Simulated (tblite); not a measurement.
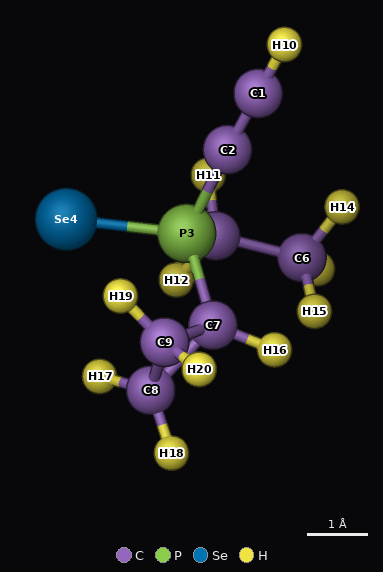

C7H11PSe, before the relaxation. Style: ball-and-stick. Shown from a free direction.

Level of theory: GFN2-xTB geometry optimisation, gas phase in tblite 0.8.0.

```xyz
20

C     0.1095    3.1148    1.1162
C     0.0019    2.1084    0.4627
P    -0.1052    0.6020   -0.4522
Se   -1.1341    0.9405   -2.1749
C     1.5203    0.0991   -1.0980
C     2.4302   -0.4035   -0.0185
C    -0.8610   -0.7134    0.5377
C    -1.7484   -1.6883   -0.1933
C    -2.3629   -0.6293    0.6512
H     0.1720    4.0001    1.7020
H     2.0058    0.9914   -1.5356
H     1.3540   -0.6947   -1.8761
H     3.3509   -0.8594   -0.4192
H     2.7939    0.4449    0.6294
H     1.8548   -1.1358    0.6045
H    -0.2773   -1.2099    1.3485
H    -1.6827   -1.5665   -1.3010
H    -1.8519   -2.7146    0.2230
H    -2.8056    0.2334    0.1377
H    -2.7693   -0.9084    1.6528
```

What does the optimiser find from here?

The energy falls by 16.4 kcal/mol in 107 geometry steps. H16 moves most after the best rigid fit: 0.43 Å. Largest moves by element: H 0.43 Å, Se 0.41 Å, C 0.29 Å, P 0.18 Å. Some distances before and after: P3–Se4 2.035 → 2.089 Å, C6–H14 1.128 → 1.089 Å, C8–H18 1.112 → 1.080 Å, C7–H16 1.116 → 1.083 Å. Bond angles that change, for instance: Se4–P3–C5 101.4° → 113.4°, C2–P3–C5 111.4° → 103.2°, C8–C7–H16 111.9° → 119.3°. The run took 3.3 s on 1 thread of Intel(R) Xeon(R) Processor @ 2.50GHz, on a shared host.

Final geometry:

```xyz
20

C     0.3675    2.9983    1.1536
C     0.1989    1.9875    0.5234
P    -0.1975    0.6731   -0.5876
Se   -1.3917    1.2605   -2.1979
C     1.4561    0.0397   -1.0972
C     2.3682   -0.3348    0.0611
C    -0.9114   -0.5952    0.5101
C    -1.6245   -1.7291   -0.1705
C    -2.4070   -0.7012    0.5696
H     0.5483    3.8494    1.7445
H     1.9001    0.8341   -1.7064
H     1.2705   -0.8149   -1.7559
H     3.3563   -0.5946   -0.3137
H     2.4706    0.5014    0.7510
H     1.9759   -1.1901    0.6067
H    -0.3440   -0.7909    1.4121
H    -1.6769   -1.7034   -1.2512
H    -1.5259   -2.7212    0.2439
H    -2.9822    0.0045   -0.0144
H    -2.8566   -0.9624    1.5157
```

The end point in the same view:

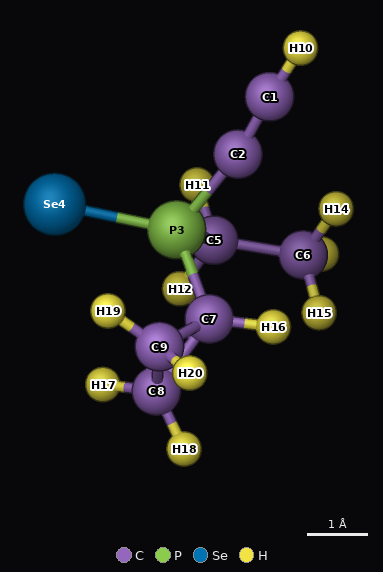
